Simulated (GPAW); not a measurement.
# Eigenchannels: Pd chain with two C atoms in line

The transmission of a Pd chain with two C atoms in line is taken apart here into eigenchannels, independent ways through the junction (PBE in GPAW, DZP basis). They are numbered by size at each energy, so that one number can stand for different waves at different energies. The atoms stand where they were built, without relaxation. Both spins are treated alike.

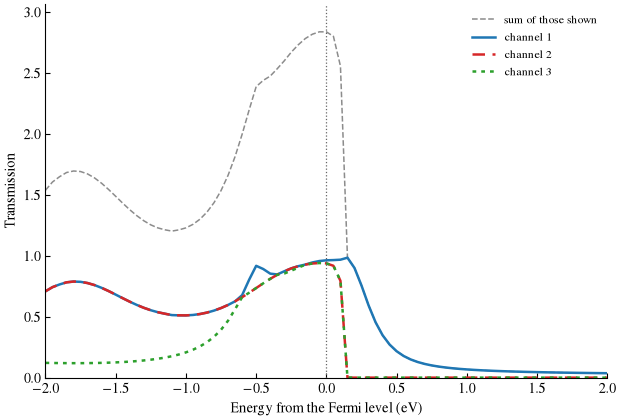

At the Fermi level channel 1, channel 2 and channel 3 pass 0.96, 0.94 and 0.94 of an electron wave for each spin. In this window channel 2 passes more than a tenth only up to 0.10 eV. The leads are straight, evenly spaced chains, which a free chain of such atoms needn't be.

Values given without a source come from calculations.

Run time: 5.6 min on 2 threads of Arm Neoverse V1, shared host (GPAW, transmission, PBE, LCAO, Pd7C, 16 atoms, k-mesh 1×1×2, basis dzp, transverse mesh 1×1).
